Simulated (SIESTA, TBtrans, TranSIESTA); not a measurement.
# Green-function transport: 4 layers of W in Li(100), on the host's in-plane sites, part 4 of 5

Wanted: T(E) and the current-voltage curve of 4 layers of W in Li(100), on the host's in-plane sites. The current runs along the third cell vector; the first and last atoms are layers of the leads.

SIESTA 5.4.2, TranSIESTA 5.4.2 and TBtrans 5.4.2; PBEsol, numerical atomic orbitals (SZP), PseudoDojo norm-conserving files converted to PSML; Green functions with half-infinite leads (the session's first sound run).

So far, transmission at the Fermi level: step 4 (T(E) at 0 V, case first run) 0.811; step 6 (bias 0.1 V) 0.811; step 8 (bias 0.2 V) 0.806; step 10 (bias 0.3 V) 0.798.

## Step 12: Self-consistent junction under bias, case bias reversed, bias -0.1 V

This step: PBEsol, numerical atomic orbitals (SZP), PseudoDojo norm-conserving files converted to PSML; open system by non-equilibrium Green functions (TranSIESTA 5.4.2).

The bias is reversed, starting again from a zero-bias density: -0.1 V.

The input, DEV.fdf:

```
SystemLabel DEV
NumberOfAtoms 16
NumberOfSpecies 2
%block ChemicalSpeciesLabel
  1 3 Li
  2 74 W
%endblock ChemicalSpeciesLabel
LatticeConstant 1.0 Ang
%block LatticeVectors
  3.440000 0.000000 0.000000
  0.000000 3.440000 0.000000
  0.000000 0.000000 26.074936
%endblock LatticeVectors
AtomicCoordinatesFormat Ang
%block AtomicCoordinatesAndAtomicSpecies
  0.000000 0.000000 0.860000 1
  1.720000 1.720000 2.580000 1
  0.000000 0.000000 4.300000 1
  1.720000 1.720000 6.020000 1
  0.000000 0.000000 7.740000 1
  1.720000 1.720000 9.460000 1
  0.000000 0.000000 10.999367 2
  1.720000 1.720000 12.358101 2
  0.000000 0.000000 13.716835 2
  1.720000 1.720000 15.075569 2
  0.000000 0.000000 16.614936 1
  1.720000 1.720000 18.334936 1
  0.000000 0.000000 20.054936 1
  1.720000 1.720000 21.774936 1
  0.000000 0.000000 23.494936 1
  1.720000 1.720000 25.214936 1
%endblock AtomicCoordinatesAndAtomicSpecies
XC.Functional GGA
XC.Authors PBEsol
PAO.BasisSize SZP
PAO.EnergyShift 0.01 Ry
PAO.SplitNorm 0.15
Mesh.Cutoff 300 Ry
ElectronicTemperature 300 K
Spin non-polarized
MaxSCFIterations 120
SCF.MustConverge true
SCF.DM.Tolerance 0.002
SCF.H.Tolerance 0.03 eV
TS.SCF.DM.Tolerance 0.0001
TS.SCF.H.Tolerance 3.675e-04 Ry
SCF.Mixer.Method Pulay
SCF.Mixer.Weight 0.05
SCF.Mixer.History 4
WriteMullikenPop 1
PAO.Polarization.NonPerturbative true
%block kgrid.MonkhorstPack
  8 0 0 0.0
  0 8 0 0.0
  0 0 2 0.0
%endblock kgrid.MonkhorstPack
%block TS.Elecs
  Left
  Right
%endblock TS.Elecs
%block TS.Elec.Left
  HS ELEC.TSHS
  DM-init bulk
  chemical-potential Left
  semi-inf-direction -A3
  electrode-position 1
  bulk true
  Eta 0.0001 eV
  Out-of-core true
  tbt.Out-of-core false
%endblock TS.Elec.Left
%block TS.Elec.Right
  HS ELEC.TSHS
  DM-init bulk
  chemical-potential Right
  semi-inf-direction +A3
  electrode-position end -1
  bulk true
  Eta 0.0001 eV
  Out-of-core true
  tbt.Out-of-core false
%endblock TS.Elec.Right
%block TS.ChemPots
  Left
  Right
%endblock TS.ChemPots
%block TS.ChemPot.Left
  mu V/2
  contour.eq
    begin
      C-Left
      T-Left
    end
%endblock TS.ChemPot.Left
%block TS.Contour.C-Left
  part circle
  from -100.0 eV + V/2 to -10 kT + V/2
  points 40
  method g-legendre
%endblock TS.Contour.C-Left
%block TS.Contour.T-Left
  part tail
  from prev to inf
  points 10
  method g-fermi
%endblock TS.Contour.T-Left
%block TS.ChemPot.Right
  mu -V/2
  contour.eq
    begin
      C-Right
      T-Right
    end
%endblock TS.ChemPot.Right
%block TS.Contour.C-Right
  part circle
  from -100.0 eV - V/2 to -10 kT - V/2
  points 40
  method g-legendre
%endblock TS.Contour.C-Right
%block TS.Contour.T-Right
  part tail
  from prev to inf
  points 10
  method g-fermi
%endblock TS.Contour.T-Right
TS.Elecs.Neglect.Principal true
TS.Contours.Eq.Pole 2.5 eV
%block TS.Contours.nEq
  neq
%endblock TS.Contours.nEq
%block TS.Contour.nEq.neq
  part line
  from -|V|/2 - 5 kT to |V|/2 + 5 kT
  delta 0.02 eV
  method mid-rule
%endblock TS.Contour.nEq.neq
Diag.ParallelOverK true
SaveElectrostaticPotential true
DM.UseSaveDM true
SolutionMethod transiesta
TS.Voltage -0.1 eV
TS.SCF.dQ.Converge false
TS.Contours.nEq.Eta 0.005 eV
```

Started as:

```bash
> OMP_NUM_THREADS=1 mpirun -n 4 siesta DEV.fdf > reverse.scf-0.1.out
```

Output:

```text
[...]
initatomlists: Number of atoms, orbitals, and projectors:     16   112   224
siesta: k-grid: Number of k-points = 77
ts: Voltage                                         =   -0.1000 Volts
Attempting to read DM, EDM from TSDE file... Succeeded...
InitMesh: MESH = 36 x 36 x 288 = 373248
[...]
iscf     Eharris(eV)        E_KS(eV)     FreeEng(eV)     dDmax    Ef(eV) dHmax(eV)
[...]
ts-scf:   25   -10722.421571   -10722.419874   -10722.419874  0.000018 -6.097981  0.010269
ts-q:    67.475    11.397     0.573    11.397     0.564  0.882E-02
[...]
ts-scf:   27   -10722.422338   -10722.419845   -10722.419845  0.000127 -6.097981  0.002264
ts-q:    67.475    11.397     0.573    11.397     0.564  0.887E-02
ts-scf:   28   -10722.415111   -10722.417537   -10722.417537  0.000031 -6.097981  0.004727
[...]
SCF Convergence by DM+H criterion
max |DM_out - DM_in|         :     0.0000310983
max |H_out - H_in|      (eV) :     0.0047266266
     Q(TS) - Q(dev)          :     0.0088693003
SCF cycle converged after 28 iterations
Total charge                  [Q]  :     92.00887
Excess charge                [dQ]  :  8.86930E-03
siesta:         Total =  -10578.977437
siesta:         Fermi =      -6.097981
Job completed
```

Elapsed: 74 s, on 4 MPI ranks of Arm Neoverse V1, shared host; peak memory 0.87 GiB.

Electrostatic, planar mean. The potential energy less that at 0 V, bias -0.1 V by z:

```
z (Å)  potential energy less that at 0 V, bias -0.1 V (eV)
  0.0                                              -0.0500
  2.5                                              -0.0490
  5.0                                              -0.0507
  7.5                                              -0.0415
 10.0                                              -0.0108
 12.5                                              0.00121
 15.0                                              0.00932
 17.5                                               0.0176
 20.0                                               0.0543
 22.5                                               0.0485
 25.0                                               0.0499
```

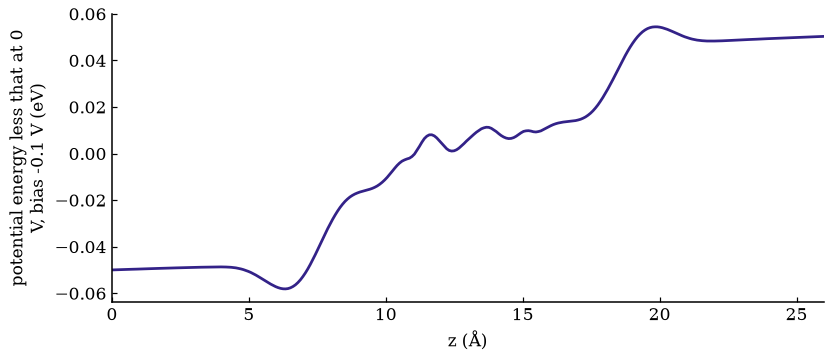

Potential energy less that at 0 V, bias -0.1 V, plotted against z.

The open region is not held to a fixed charge; it ends 0.0089 electron over neutrality, which is small. Over a third of the bias falls in the electrode layers or within 2 Å of them; a longer scattering region was not tried.

## Step 13: Transmission and current under bias, case bias reversed, bias -0.1 V

This step: PBEsol, numerical atomic orbitals (SZP), PseudoDojo norm-conserving files converted to PSML; open system by non-equilibrium Green functions (TBtrans 5.4.2).

The input, TBT.fdf:

```
TS.Voltage -0.1 eV
%block TBT.k
  14 0 0 0.0
  0 14 0 0.0
  0 0 1 0.0
%endblock TBT.k
%block TBT.Contour.line
  from -1.02 eV to 1.02 eV
  delta 0.04 eV
  method mid-rule
%endblock TBT.Contour.line
TBT.T.Bulk true
TBT.DOS.Gf true
TBT.T.Eig 0
TBT.Elecs.Eta 0.0001 eV
%include DEV.fdf
```

Started as:

```bash
> OMP_NUM_THREADS=1 mpirun -n 4 tbtrans TBT.fdf > reverse.tbt-0.1.out
```

Output:

```text
[set-up: chosen lines alone; mixer, timer, moment and ruler lines and repeats of a warning are left out throughout]
                           *  WELCOME TO TBtrans  *
reinit: Reading from file TBT.fdf
reinit: System Label: DEV
tbt: Number of transport k-points = 100
tbt: Electronic temperature (reference)             =  300.0000 K
tbt: Voltage                                        =   -0.1000 Volts
tbt:           >> Electrodes <<
tbt: >> Left
tbt:   Chemical shift                               =   -0.050000 eV
[...]
Overlap          :  S(19,1984)|@R=2 = -0.667E-05
 Right principal cell is extending out with 64 elements:
    Atom 1 connects with atom 4
    Orbital 4 connects with orbital 19
    Hamiltonian value: |H(4,2959)|@R=-2 =  0.228E-02 eV
    Overlap          :  S(4,2959)|@R=-2 = -0.667E-05
Region (8): [A]-device
  [ 5 -- 12 ]
  [ 1 -- 4 ]
  [ 13 -- 16 ]
Region (2): [TRI] device region
tbt: [memory] sum of electrode and sparse: 2.252 MB
tbt: Estimated file size of DEV.TBT.nc: 2.245 MB
[...]
Currents (ensure entire Fermi function window):
Left -> Right, V [V] / I [A]: -.100000     V / -.311145E-05 A
Left -> Right, V [V] / P [W]: -.100000     V / -.158195E-06 W
```

The job ended after 4.9 s (4 MPI ranks; peak memory 0.2 GiB).

One spin; bias -0.1 V. Transmission against energy, zero at the mean Fermi level:

| energy (eV) | transmission |
| --- | --- |
| -1.000 | 0.522 |
| -0.920 | 0.529 |
| -0.800 | 0.557 |
| -0.720 | 0.580 |
| -0.640 | 0.606 |
| -0.600 | 0.601 |
| -0.520 | 0.513 |
| -0.400 | 0.571 |
| -0.320 | 0.592 |
| -0.200 | 0.671 |
| -0.120 | 0.759 |
| 0.000 | 0.811 |
| 0.080 | 0.869 |
| 0.120 | 0.798 |
| 0.200 | 0.747 |
| 0.320 | 0.718 |
| 0.400 | 0.666 |
| 0.480 | 0.615 |
| 0.600 | 0.448 |
| 0.720 | 0.390 |
| 0.800 | 0.345 |
| 0.880 | 0.308 |
| 1.000 | 0.329 |

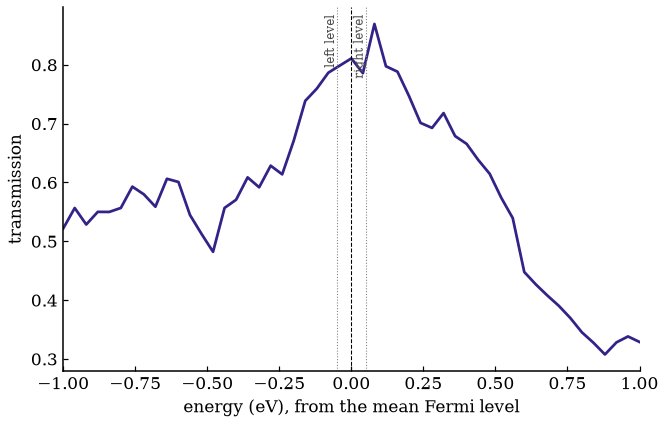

Transmission against energy.

The current is -6.22 μA for both spins, so I/V is 0.803 G0. TBtrans prints one spin, half of that. By hand: Landauer's sum over the window from -0.05 to 0.05 eV: T at five even points is 0.796, 0.803, 0.811, 0.795, 0.807, Simpson's rule gives a mean of 0.801, and I ≈ 77.48 µS × 0.801 × -0.1 V = -6.21 μA, with sharp Fermi edges.

## Step 14: Transmission and current under bias, case bias reversed, bias -0.2 V

The self-consistent run for this step, of the same form as before, is left out; it ended after 29 cycles with 0.0089 electron out of balance.

TBT.fdf: that of step 13 with these lines changed.

```diff
@@ -1,2 +1,2 @@
-TS.Voltage -0.1 eV
+TS.Voltage -0.2 eV
 %block TBT.k
```

Started as:

```bash
> OMP_NUM_THREADS=1 mpirun -n 4 tbtrans TBT.fdf > reverse.tbt-0.2.out
```

Output:

```text
[set-up: chosen lines alone; mixer, timer, moment and ruler lines and repeats of a warning are left out throughout]
                           *  WELCOME TO TBtrans  *
reinit: Reading from file TBT.fdf
reinit: System Label: DEV
tbt: Number of transport k-points = 100
tbt: Electronic temperature (reference)             =  300.0000 K
tbt: Voltage                                        =   -0.2000 Volts
tbt:           >> Electrodes <<
tbt: >> Left
tbt:   Chemical shift                               =   -0.100000 eV
[...]
Overlap          :  S(19,1984)|@R=2 = -0.667E-05
 Right principal cell is extending out with 64 elements:
    Atom 1 connects with atom 4
    Orbital 4 connects with orbital 19
    Hamiltonian value: |H(4,2959)|@R=-2 =  0.228E-02 eV
    Overlap          :  S(4,2959)|@R=-2 = -0.667E-05
Region (8): [A]-device
  [ 5 -- 12 ]
  [ 1 -- 4 ]
  [ 13 -- 16 ]
Region (2): [TRI] device region
tbt: [memory] sum of electrode and sparse: 2.252 MB
tbt: Estimated file size of DEV.TBT.nc: 2.245 MB
[...]
Currents (ensure entire Fermi function window):
Left -> Right, V [V] / I [A]: -.200000     V / -.618972E-05 A
Left -> Right, V [V] / P [W]: -.200000     V / -.633461E-06 W
```

Elapsed: 4.8 s, on 4 MPI ranks; peak memory 0.2 GiB.

One spin; bias -0.2 V. Table of transmission by energy, zero at the mean Fermi level:

```csv
energy (eV),transmission
-1.000,0.539
-0.920,0.531
-0.800,0.563
-0.720,0.562
-0.600,0.609
-0.520,0.520
-0.400,0.559
-0.360,0.610
-0.320,0.567
-0.280,0.621
-0.200,0.639
-0.120,0.732
0.000,0.806
0.080,0.847
0.120,0.825
0.200,0.745
0.320,0.664
0.400,0.629
0.480,0.613
0.600,0.453
0.720,0.385
0.800,0.308
0.880,0.313
1.000,0.317
```

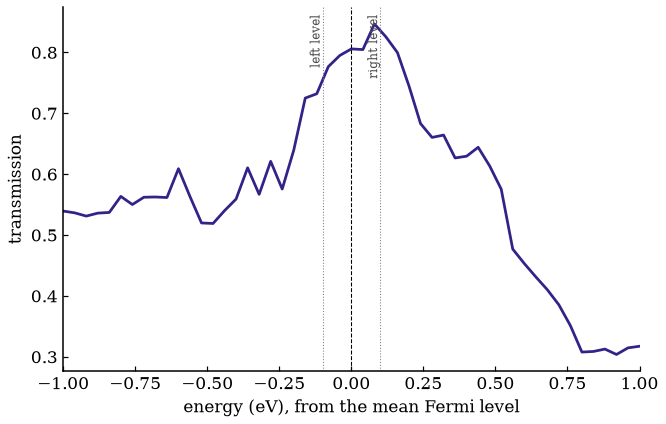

Transmission against energy.

The current is -12.4 μA for both spins, so I/V is 0.799 G0. TBtrans prints one spin, half of that. By hand: Landauer's sum over the window from -0.1 to 0.1 eV: T at five even points is 0.754, 0.790, 0.806, 0.815, 0.836, Simpson's rule gives a mean of 0.802, and I ≈ 77.48 µS × 0.802 × -0.2 V = -12.4 μA, with sharp Fermi edges.

## Step 15: Self-consistent junction under bias, case bias reversed, bias -0.3 V

This step: PBEsol, numerical atomic orbitals (SZP), PseudoDojo norm-conserving files converted to PSML; open system by non-equilibrium Green functions (TranSIESTA 5.4.2).

The bias moves on to -0.3 V from the last converged density.

DEV.fdf: that of step 12 with these lines changed.

```diff
@@ -141,3 +141,3 @@
 SolutionMethod transiesta
-TS.Voltage -0.1 eV
+TS.Voltage -0.3 eV
 TS.SCF.dQ.Converge false
```

Started as:

```bash
> OMP_NUM_THREADS=1 mpirun -n 4 siesta DEV.fdf > reverse.scf-0.3.out
```

Output:

```text
[...]
initatomlists: Number of atoms, orbitals, and projectors:     16   112   224
siesta: k-grid: Number of k-points = 77
ts: Voltage                                         =   -0.3000 Volts
Attempting to read DM, EDM from TSDE file... Succeeded...
InitMesh: MESH = 36 x 36 x 288 = 373248
[...]
iscf     Eharris(eV)        E_KS(eV)     FreeEng(eV)     dDmax    Ef(eV) dHmax(eV)
[...]
ts-scf:   36   -10722.267338   -10722.265111   -10722.265111  0.000257 -6.097981  0.003983
ts-q:    67.488    11.397     0.577    11.397     0.547  0.859E-02
[...]
ts-scf:   38   -10722.262636   -10722.263435   -10722.263435  0.000184 -6.097981  0.004509
ts-q:    67.488    11.397     0.577    11.397     0.547  0.840E-02
ts-scf:   39   -10722.262947   -10722.263189   -10722.263189  0.000082 -6.097981  0.003427
[...]
SCF Convergence by DM+H criterion
max |DM_out - DM_in|         :     0.0000819332
max |H_out - H_in|      (eV) :     0.0034272540
     Q(TS) - Q(dev)          :     0.0084037703
SCF cycle converged after 39 iterations
Total charge                  [Q]  :     92.00840
Excess charge                [dQ]  :  8.40377E-03
siesta:         Total =  -10578.823089
siesta:         Fermi =      -6.097981
Job completed
```

Wall time 1.7 min (4 MPI ranks); peak memory 0.87 GiB.

The potential energy less that at 0 V, bias -0.3 V oscillates, so the rows of the table below give means over windows of 2 Å about each position, cut where the curve ends. Its maxima inside the range that stand out by 2 % of the span (Å: eV): 4.3: -0.141, 11.7: 0.0626, 13.7: 0.0523, 19.9: 0.165. Its minima: 6.3: -0.161, 12.5: 0.0305, 15.8: -0.00915, 22.0: 0.138.

Electrostatic, planar mean. Table of potential energy less that at 0 V, bias -0.3 V by z; means over each step:

| z (Å) | potential energy less that at 0 V, bias -0.3 V (eV) |
| --- | --- |
| 0 | -0.149 |
| 2 | -0.145 |
| 4 | -0.142 |
| 6 | -0.155 |
| 8 | -0.0904 |
| 10 | -0.0295 |
| 12 | 0.0426 |
| 14 | 0.0417 |
| 16 | 0.00110 |
| 18 | 0.0619 |
| 20 | 0.156 |
| 22 | 0.140 |
| 24 | 0.145 |

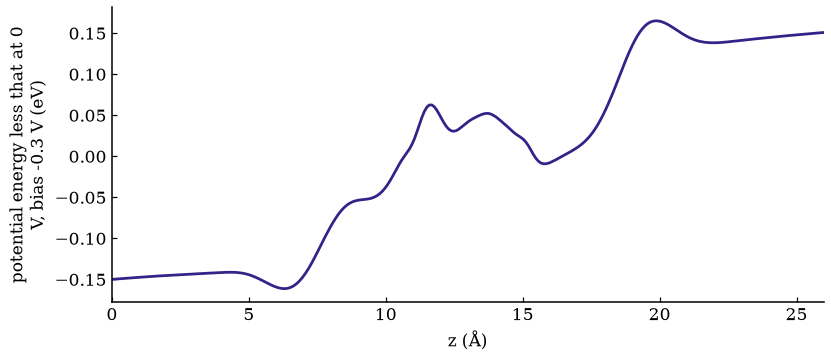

Potential energy less that at 0 V, bias -0.3 V against z.

The open region is not held to a fixed charge; it ends 0.0084 electron over neutrality, which is small. Over a third of the bias falls in the electrode layers or within 2 Å of them; a longer scattering region was not tried.

## Step 16: Transmission and current under bias, case bias reversed, bias -0.3 V

This step: PBEsol, numerical atomic orbitals (SZP), PseudoDojo norm-conserving files converted to PSML; open system by non-equilibrium Green functions (TBtrans 5.4.2).

TBT.fdf: that of step 14 with these lines changed.

```diff
@@ -1,2 +1,2 @@
-TS.Voltage -0.2 eV
+TS.Voltage -0.3 eV
 %block TBT.k
```

Started as:

```bash
> OMP_NUM_THREADS=1 mpirun -n 4 tbtrans TBT.fdf > reverse.tbt-0.3.out
```

Output:

```text
[set-up: chosen lines alone; mixer, timer, moment and ruler lines and repeats of a warning are left out throughout]
                           *  WELCOME TO TBtrans  *
reinit: Reading from file TBT.fdf
reinit: System Label: DEV
tbt: Number of transport k-points = 100
tbt: Electronic temperature (reference)             =  300.0000 K
tbt: Voltage                                        =   -0.3000 Volts
tbt:           >> Electrodes <<
tbt: >> Left
tbt:   Chemical shift                               =   -0.150000 eV
[...]
Overlap          :  S(19,1984)|@R=2 = -0.667E-05
 Right principal cell is extending out with 64 elements:
    Atom 1 connects with atom 4
    Orbital 4 connects with orbital 19
    Hamiltonian value: |H(4,2959)|@R=-2 =  0.228E-02 eV
    Overlap          :  S(4,2959)|@R=-2 = -0.667E-05
Region (8): [A]-device
  [ 5 -- 12 ]
  [ 1 -- 4 ]
  [ 13 -- 16 ]
Region (2): [TRI] device region
tbt: [memory] sum of electrode and sparse: 2.252 MB
tbt: Estimated file size of DEV.TBT.nc: 2.245 MB
[...]
Currents (ensure entire Fermi function window):
Left -> Right, V [V] / I [A]: -.300000     V / -.895970E-05 A
Left -> Right, V [V] / P [W]: -.300000     V / -.137635E-05 W
```

Run time: 4.9 s. Hardware: 4 MPI ranks; peak memory 0.21 GiB.

One spin; bias -0.3 V. Table of transmission by energy, zero at the mean Fermi level:

| energy (eV) | transmission |
| --- | --- |
| -1.000 | 0.529 |
| -0.880 | 0.509 |
| -0.840 | 0.576 |
| -0.760 | 0.503 |
| -0.640 | 0.552 |
| -0.600 | 0.572 |
| -0.520 | 0.525 |
| -0.400 | 0.551 |
| -0.360 | 0.602 |
| -0.280 | 0.614 |
| -0.160 | 0.683 |
| -0.040 | 0.784 |
| 0.000 | 0.798 |
| 0.040 | 0.798 |
| 0.120 | 0.827 |
| 0.160 | 0.744 |
| 0.280 | 0.601 |
| 0.400 | 0.616 |
| 0.520 | 0.534 |
| 0.640 | 0.428 |
| 0.760 | 0.314 |
| 0.880 | 0.308 |
| 1.000 | 0.317 |

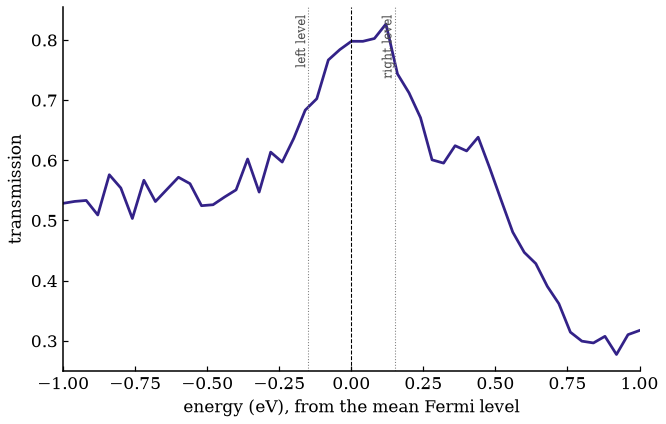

Transmission against energy.

The current is -17.9 μA for both spins, so I/V is 0.771 G0. TBtrans prints one spin, half of that. By hand: Landauer's sum over the window from -0.15 to 0.15 eV: T at five even points is 0.688, 0.769, 0.798, 0.802, 0.764, Simpson's rule gives a mean of 0.778, and I ≈ 77.48 µS × 0.778 × -0.3 V = -18.1 μA, with sharp Fermi edges.

## Step 17: Side by side

The runs compared:

```csv
bias (V),"current (A, both spins)"
-0.3,-1.79e-5
-0.2,-1.24e-5
-0.1,-6.22e-6
0.1,6.22e-6
0.2,1.24e-5
0.3,1.79e-5
```

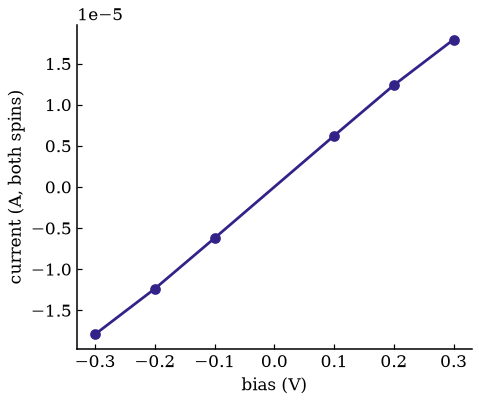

The series as plots.

The runs together. Transmission against energy, zero at the mean Fermi level:

```csv
energy (eV),-0.3 = 0.3,-0.2,-0.1 = 0.1,0.2
-1.000,0.529,0.539,0.522,0.539
-0.840,0.576,0.537,0.550,0.540
-0.800,0.554,0.563,0.557,0.564
-0.640,0.552,0.562,0.606,0.562
-0.600,0.572,0.609,0.601,0.609
-0.400,0.551,0.559,0.571,0.559
-0.360,0.602,0.610,0.609,0.610
-0.200,0.636,0.639,0.671,0.639
0.000,0.798,0.806,0.811,0.806
0.080,0.802,0.847,0.869,0.847
0.120,0.827,0.825,0.798,0.826
0.200,0.712,0.745,0.747,0.745
0.400,0.616,0.629,0.666,0.630
0.600,0.447,0.453,0.448,0.453
0.800,0.299,0.308,0.345,0.308
1.000,0.317,0.317,0.329,0.317
```

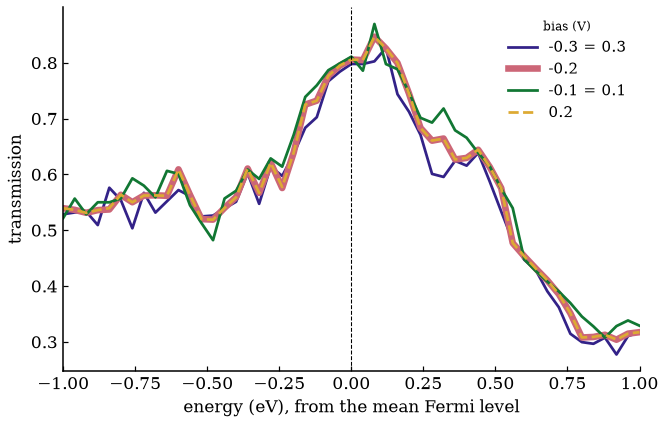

Transmission, plotted against energy.

## Step 18: Current against voltage, case bias reversed

This step: PBEsol, numerical atomic orbitals (SZP), PseudoDojo norm-conserving files converted to PSML; open system by non-equilibrium Green functions (SIESTA post-processed).

Table of current through one cell, both spins by bias:

| bias (V) | self-consistent (μA) | from the zero-bias transmission (μA) |
| --- | --- | --- |
| 0.000 | 0 | 0 |
| -0.100 | -6.22 | -6.31 |
| -0.200 | -12.4 | -12.6 |
| -0.300 | -17.9 | -18.6 |

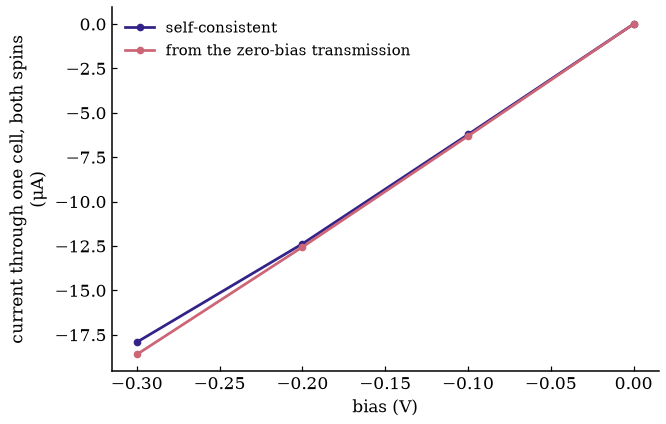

Current through one cell, both spins, plotted against bias.

(Part 4 of 5 ends here.)

[Logs are printed without paths, hosts, clocks, repeated set-up lines and the standing remarks that a program may print on its own settings, such as how far it seeks lower states.]

[Hosts, paths, dates, database ids (printed as entryN), source tags and the programs' standing remarks are cut or masked in the printed files.]

[The hand estimate by Mott's formula is printed only where it lies within 25 % of the full integral.]
